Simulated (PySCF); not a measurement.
# Geometry relaxation of CH5AlCl (charge −1) (part 1 of 3)

- system: CH5AlCl, charge −1, SMILES [AlH3-][CH2]Cl
- method: HF/3-21G, RHF (PySCF 2.14.0)

The geometry comes from this level: GFN2-xTB symmetrised.

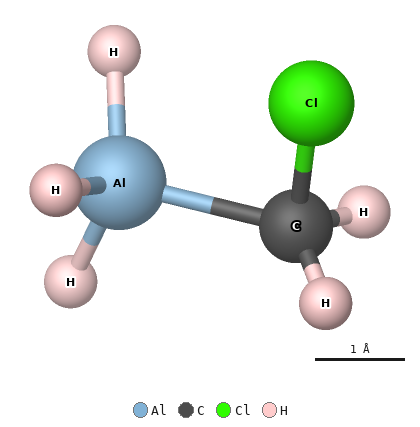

**Figure 1.** The input geometry (ball-and-stick view, seen at a tilt). Sticks mark near contacts. Bond lengths as drawn: Al–C 2.07 Å, Al–H 1.60 to 1.61 Å, C–Cl 1.79 Å and C–H 1.09 to 1.10 Å.

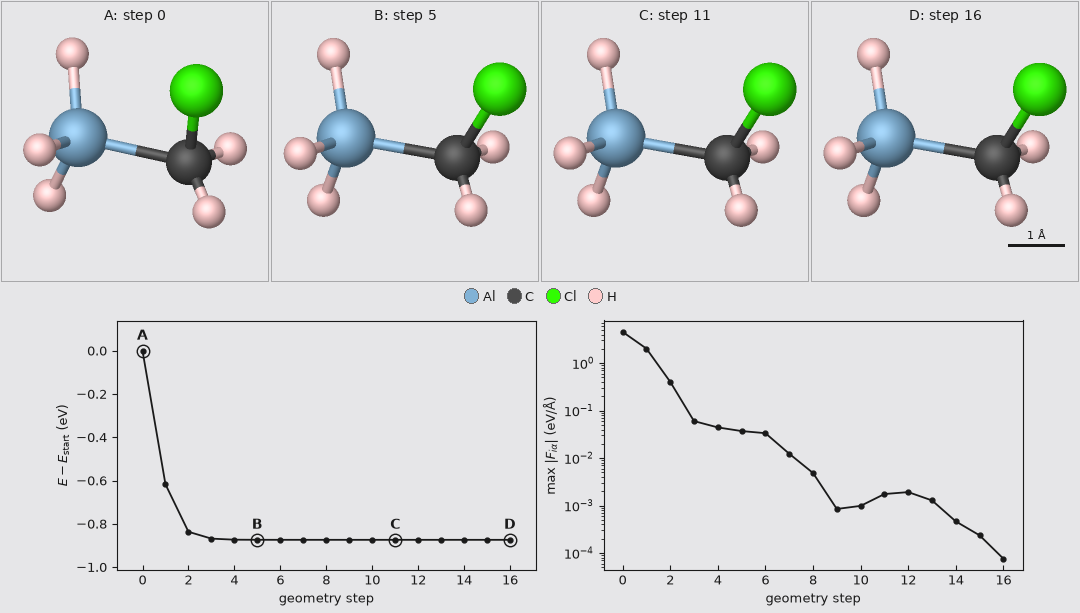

**Figure 2.** Frames of the relaxation (ball-and-stick view, seen at a tilt) above the curves, on which the letters mark them (steps are counted from 0).

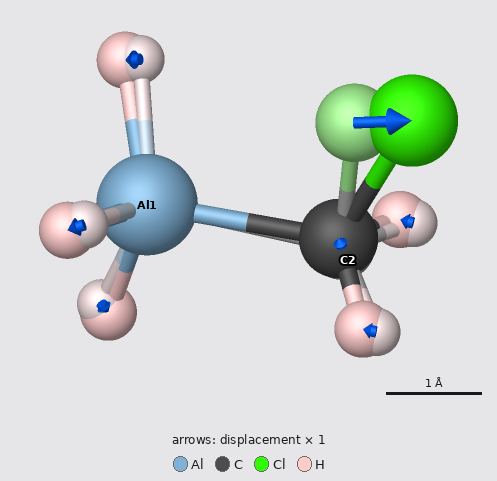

**Figure 3.** Start (faint) and end (solid) with the displacements as blue arrows, at true length (ball-and-stick view, seen at a tilt). The two geometries are laid on each other by the best rigid fit. The largest move after the best rigid fit is that of Cl3, 0.64 Å. By element the largest moves are Cl 0.64 Å, H 0.19 Å, C 0.11 Å, Al 0.04 Å. Distances before and after: C2–Cl3 1.792 → 1.996 Å, Al1–H5 1.609 → 1.664 Å, Al1–H4 1.603 → 1.646 Å, Al1–H6 1.609 → 1.646 Å. Among the angles that change: Al1–C2–Cl3 89.3° → 111.6°, Al1–C2–H8 123.6° → 116.2°, Al1–C2–H7 122.9° → 116.2°. After 16 geometry steps the energy has fallen by 0.874 eV. The largest force component goes from 4.6 to under 0.0001 eV/Å. (Atoms are counted from 1 in the order of the input.)

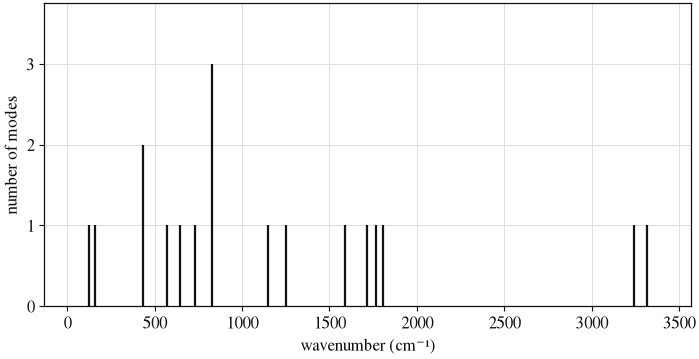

**Figure 4.** Harmonic vibrational wavenumbers from the force constants; neighbouring modes closer than 15 cm⁻¹ are counted in one stick. 18 modes from 123 to 3314 cm⁻¹, none imaginary.

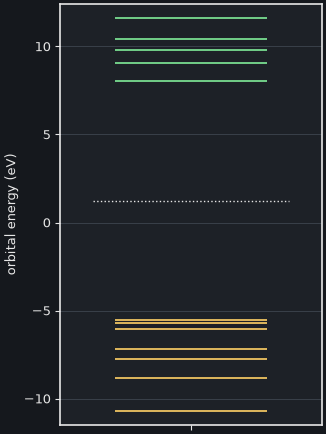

**Figure 5.** Orbital energies near the frontier; the dotted line parts filled from empty levels, and levels within 0.02 eV of each other stand side by side. Highest filled −5.53 eV, lowest empty 8.01 eV, 13.54 eV apart.

These pictures come from the run below.

## Input file (run.py)
```python
# [AlH3-][CH2]Cl
import numpy
from pyscf import gto, scf, symm
from pyscf.hessian import thermo
from pyscf.geomopt.geometric_solver import kernel as optimise

system = gto.M(
    atom='''
Al     0.663482    -0.707862    -1.148572
C     -0.417978     0.925458    -0.474272
Cl    -0.398968     0.229478     1.176548
H     -0.223153    -2.015346    -0.876235
H      0.869692    -0.416492    -2.717602
H      2.054767    -0.735316    -0.341245
H      0.025409     1.929410    -0.349410
H     -1.473638     1.087052    -0.701475
''',
    charge=-1,
    basis='3-21g',
    max_memory=1860,
    verbose=3,
)

mf = scf.RHF(system)
mf.conv_tol = 1e-10
converged, mol_eq = optimise(mf, maxsteps=60, convergence_set='GAU_TIGHT')
print('converged:', converged)
print(mol_eq.tostring())

mf.reset(mol_eq)
system = mol_eq
mf.kernel()
if not mf.converged:
    mf = mf.newton().run(mf.mo_coeff, mf.mo_occ)
e_tot = mf.e_tot
print('Final energy', e_tot)
hess = mf.Hessian().kernel()
modes = thermo.harmonic_analysis(system, hess)
print('frequencies (1/cm)', numpy.round(modes['freq_wavenumber'], 1))
symm.geom.TOLERANCE = 1e-3  # for the symmetry number
th = thermo.thermo(mf, modes['freq_au'], 298.15, 101325)
thermo.dump_thermo(system, th)
```

Command:
```bash
OMP_NUM_THREADS=1 python run.py
```

## What the program printed
```
#|     Arguments passed to driver run_optimizer():      |#
convergence_set           GAU_TIGHT
customengine              <pyscf.geomopt.geometric_solver.PySCFEngine object>
maxiter                   60
----------------------------------------------------------
Custom engine selected.
Bonds will be generated from interatomic distances less than 1.20 times sum of covalent radii
24 internal coordinates being used (instead of 24 Cartesians)
Internal coordinate system (atoms numbered from 1):
Distance 1-2
Distance 1-4
Distance 1-5
Distance 1-6
Distance 2-3
Distance 2-7
Distance 2-8
Angle 2-1-4
Angle 2-1-5
Angle 2-1-6
Angle 4-1-5
Angle 4-1-6
Angle 5-1-6
Angle 1-2-3
Angle 1-2-8
Angle 3-2-7
Angle 3-2-8
Angle 7-2-8
Out-of-Plane 2-1-7-8
Dihedral 4-1-2-3
Dihedral 4-1-2-7
Dihedral 4-1-2-8
Dihedral 5-1-2-3
Dihedral 5-1-2-7
Dihedral 5-1-2-8
Dihedral 6-1-2-3
Dihedral 6-1-2-7
Dihedral 6-1-2-8
Translation-X 1-8
Translation-Y 1-8
Translation-Z 1-8
Rotation-A 1-8
Rotation-B 1-8
Rotation-C 1-8
<class 'geometric.internal.Distance'> : 7
<class 'geometric.internal.Angle'> : 11
<class 'geometric.internal.OutOfPlane'> : 1
<class 'geometric.internal.Dihedral'> : 9
<class 'geometric.internal.TranslationX'> : 1
<class 'geometric.internal.TranslationY'> : 1
<class 'geometric.internal.TranslationZ'> : 1
<class 'geometric.internal.RotationA'> : 1
<class 'geometric.internal.RotationB'> : 1
<class 'geometric.internal.RotationC'> : 1
> ===== Optimization Info: ====
> Job type: Energy minimization
> Maximum number of optimization cycles: 60
> Initial / maximum trust radius (Angstrom): 0.100 / 0.300
> Convergence Criteria:
> Will converge when all 5 criteria are reached:
>  |Delta-E| < 1.00e-06
>  RMS-Grad  < 1.00e-05
>  Max-Grad  < 1.50e-05
>  RMS-Disp  < 4.00e-05
>  Max-Disp  < 6.00e-05
> === End Optimization Info ===

Geometry optimization cycle 1
Cartesian coordinates (Angstrom)
 Atom        New coordinates             dX        dY        dZ
  Al   0.663482  -0.707862  -1.148572   -0.000000  0.000000  0.000000
   C  -0.417978   0.925458  -0.474272    0.000000  0.000000  0.000000
  Cl  -0.398968   0.229478   1.176548    0.000000  0.000000  0.000000
   H  -0.223153  -2.015346  -0.876235    0.000000  0.000000  0.000000
   H   0.869692  -0.416492  -2.717602    0.000000  0.000000  0.000000
   H   2.054767  -0.735316  -0.341245    0.000000  0.000000  0.000000
   H   0.025409   1.929410  -0.349410    0.000000  0.000000  0.000000
   H  -1.473638   1.087052  -0.701475    0.000000  0.000000  0.000000

WARN: Mole.unit (angstrom) is changed to Bohr

converged SCF energy = -738.421200427421
--------------- RHF_Scanner gradients ---------------
         x                y                z
0 Al     0.0034499437    -0.0152704510     0.0165341884
1 C     0.0001905367    -0.0339783408     0.0442465880
2 Cl     0.0130692906     0.0144843826    -0.0886582995
3 H     0.0051690518     0.0093660168     0.0010769253
4 H    -0.0057140720     0.0037551289     0.0155562198
5 H    -0.0091542745     0.0005191137    -0.0017920341
6 H     0.0003487137     0.0151398240     0.0081677345
7 H    -0.0073591901     0.0059843258     0.0048686776
----------------------------------------------
cycle 1: E = -738.421200427  dE = -738.421  norm(grad) = 0.113018
Step    0 : Gradient = 3.996e-02/9.078e-02 (rms/max) Energy = -738.4212004274
Hessian Eigenvalues: 2.30000e-02 4.52312e-02 5.00000e-02 ... 2.67868e-01 3.31262e-01 3.45173e-01

Geometry optimization cycle 2
Cartesian coordinates (Angstrom)
 Atom        New coordinates             dX        dY        dZ
  Al   0.671952  -0.705301  -1.180824    0.008470  0.002561 -0.032252
   C  -0.433744   0.910433  -0.449026   -0.015766 -0.015025  0.025246
  Cl  -0.521317   0.354325   1.350316   -0.122349  0.124847  0.173768
   H  -0.195995  -2.048685  -0.933115    0.027158 -0.033339 -0.056880
   H   0.893409  -0.425799  -2.773334    0.023717 -0.009307 -0.055732
   H   2.087058  -0.739653  -0.388836    0.032291 -0.004337 -0.047591
   H   0.077415   1.870929  -0.372482    0.052006 -0.058481 -0.023072
   H  -1.479165   1.080132  -0.684963   -0.005527 -0.006920  0.016512
converged SCF energy = -738.443888932973
--------------- RHF_Scanner gradients ---------------
         x                y                z
0 Al     0.0071076958    -0.0105811349     0.0048859555
1 C    -0.0070634170    -0.0069091826     0.0187521852
2 Cl     0.0067577802     0.0031832989    -0.0394297430
3 H     0.0032722798     0.0061304772     0.0004278729
4 H    -0.0023833754     0.0004612402     0.0080309874
5 H    -0.0055399738    -0.0004642864    -0.0016438644
6 H     0.0026394712     0.0056234137     0.0037424197
7 H    -0.0047904608     0.0025561738     0.0052341867
----------------------------------------------
cycle 2: E = -738.443888933  dE = -0.0226885  norm(grad) = 0.0500807
Step    1 : Displace = 1.013e-01/2.465e-01 (rms/max) Trust = 1.000e-01 (=) Grad = 1.771e-02/4.013e-02 (rms/max) E (change) = -738.4438889330 (-2.269e-02) Quality = 0.924
Hessian Eigenvalues: 2.30000e-02 4.71924e-02 5.00000e-02 ... 2.71805e-01 3.30720e-01 3.44820e-01

Geometry optimization cycle 3
Cartesian coordinates (Angstrom)
 Atom        New coordinates             dX        dY        dZ
  Al   0.662056  -0.701983  -1.192358   -0.009896  0.003318 -0.011534
   C  -0.410517   0.881614  -0.421486    0.023227 -0.028819  0.027540
  Cl  -0.604334   0.471851   1.492179   -0.083017  0.117526  0.141862
   H  -0.202676  -2.088050  -0.978158   -0.006681 -0.039365 -0.045043
   H   0.877978  -0.386469  -2.809457   -0.015432  0.039329 -0.036122
   H   2.113005  -0.736435  -0.415846    0.025948  0.003218 -0.027010
   H   0.098788   1.832631  -0.384261    0.021373 -0.038298 -0.011779
   H  -1.434688   1.023223  -0.722876    0.044477 -0.056909 -0.037913
converged SCF energy = -738.45194243516
--------------- RHF_Scanner gradients ---------------
         x                y                z
0 Al    -0.0005182869     0.0007923732     0.0008906862
1 C    -0.0040729813     0.0010016106     0.0030107191
2 Cl     0.0032934341    -0.0016418616    -0.0078824716
3 H    -0.0003000840     0.0001456602     0.0010870541
4 H     0.0003403329    -0.0002828741     0.0005681464
5 H    -0.0008099887     0.0005964665     0.0010443545
6 H     0.0000253690    -0.0009197945     0.0004390366
7 H     0.0020422050     0.0003084197     0.0008424747
----------------------------------------------
cycle 3: E = -738.451942435  dE = -0.0080535  norm(grad) = 0.0106748
Step    2 : Displace = 8.663e-02/2.022e-01 (rms/max) Trust = 1.414e-01 (+) Grad = 3.774e-03/8.699e-03 (rms/max) E (change) = -738.4519424352 (-8.054e-03) Quality = 1.210
Hessian Eigenvalues: 2.29967e-02 4.60753e-02 5.00000e-02 ... 2.54820e-01 3.32455e-01 3.47399e-01

Geometry optimization cycle 4
Cartesian coordinates (Angstrom)
 Atom        New coordinates             dX        dY        dZ
  Al   0.671660  -0.714943  -1.187370    0.009604 -0.012960  0.004988
   C  -0.399752   0.870042  -0.403337    0.010765 -0.011572  0.018149
  Cl  -0.675817   0.562535   1.545013   -0.071483  0.090683  0.052834
   H  -0.182943  -2.113934  -1.009599    0.019734 -0.025884 -0.031441
   H   0.853427  -0.356108  -2.803092   -0.024551  0.030361  0.006364
   H   2.147773  -0.771732  -0.454682    0.034767 -0.035297 -0.038836
   H   0.105232   1.824831  -0.384540    0.006444 -0.007800 -0.000279
   H  -1.419967   0.995692  -0.734655    0.014721 -0.027531 -0.011779
converged SCF energy = -738.453104473121
--------------- RHF_Scanner gradients ---------------
         x                y                z
0 Al    -0.0010462138     0.0010652880     0.0001014876
1 C    -0.0010206354     0.0011034409     0.0002118316
2 Cl     0.0009066194    -0.0007660604    -0.0011704222
3 H    -0.0002804361    -0.0004800982     0.0002234455
4 H     0.0006148571    -0.0006022432    -0.0003525698
5 H     0.0002764930     0.0003493017     0.0004907319
6 H     0.0005814726    -0.0003327354     0.0003314267
7 H    -0.0000321568    -0.0003368934     0.0001640689
----------------------------------------------
cycle 4: E = -738.453104473  dE = -0.00116204  norm(grad) = 0.00311224
Step    3 : Displace = 5.675e-02/1.256e-01 (rms/max) Trust = 2.000e-01 (+) Grad = 1.100e-03/1.667e-03 (rms/max) E (change) = -738.4531044731 (-1.162e-03) Quality = 1.269
Hessian Eigenvalues: 2.29794e-02 4.24185e-02 5.00000e-02 ... 2.60332e-01 3.32416e-01 3.48214e-01

Geometry optimization cycle 5
Cartesian coordinates (Angstrom)
 Atom        New coordinates             dX        dY        dZ
  Al   0.679998  -0.723965  -1.181739    0.008338 -0.009021  0.005631
   C  -0.392904   0.861530  -0.395941    0.006847 -0.008512  0.007396
  Cl  -0.710348   0.606302   1.562500   -0.034531  0.043767  0.017487
   H  -0.172339  -2.123762  -1.020516    0.010604 -0.009828 -0.010916
   H   0.832664  -0.329457  -2.791476   -0.020763  0.026651  0.011616
   H   2.165823  -0.795080  -0.473827    0.018050 -0.023349 -0.019145
   H   0.105297   1.819808  -0.387972    0.000064 -0.005023 -0.003433
   H  -1.408577   0.981006  -0.743292    0.011390 -0.014686 -0.008637
converged SCF energy = -738.453287160347
--------------- RHF_Scanner gradients ---------------
         x                y                z
0 Al    -0.0003875820     0.0001984108     0.0000410547
1 C    -0.0001570835     0.0006506108    -0.0008615829
2 Cl     0.0000137807    -0.0002194246     0.0006276883
3 H    -0.0001102148    -0.0001142513    -0.0000945367
4 H     0.0002690268    -0.0003423892    -0.0001674506
5 H     0.0002048327     0.0002070347     0.0000761861
6 H     0.0000132884    -0.0002919562     0.0001701089
7 H     0.0001539516    -0.0000880351     0.0002085324
----------------------------------------------
cycle 5: E = -738.45328716  dE = -0.000182687  norm(grad) = 0.00153479
Step    4 : Displace = 2.972e-02/5.755e-02 (rms/max) Trust = 2.828e-01 (+) Grad = 5.426e-04/1.091e-03 (rms/max) E (change) = -738.4532871603 (-1.827e-04) Quality = 1.200
Hessian Eigenvalues: 2.29726e-02 3.66211e-02 5.00000e-02 ... 2.62845e-01 3.32540e-01 3.48440e-01

Geometry optimization cycle 6
Cartesian coordinates (Angstrom)
 Atom        New coordinates             dX        dY        dZ
  Al   0.682909  -0.726412  -1.179171    0.002911 -0.002447  0.002568
   C  -0.391380   0.857943  -0.393496    0.001524 -0.003587  0.002446
  Cl  -0.719985   0.618554   1.565205   -0.009638  0.012252  0.002705
   H  -0.168437  -2.126379  -1.021733    0.003902 -0.002617 -0.001217
   H   0.823854  -0.316462  -2.785777   -0.008809  0.012995  0.005699
   H   2.170765  -0.803467  -0.478549    0.004942 -0.008386 -0.004722
   H   0.107426   1.816460  -0.391705    0.002129 -0.003348 -0.003732
   H  -1.405538   0.976145  -0.747039    0.003039 -0.004861 -0.003747
converged SCF energy = -738.453304529814
```

Time and hardware: the PySCF run behind this (8 atoms in its input) took 15 s of wall time on one thread of Intel Xeon Platinum 8488C (Sapphire Rapids). The host was shared with other jobs, which can slow a run.
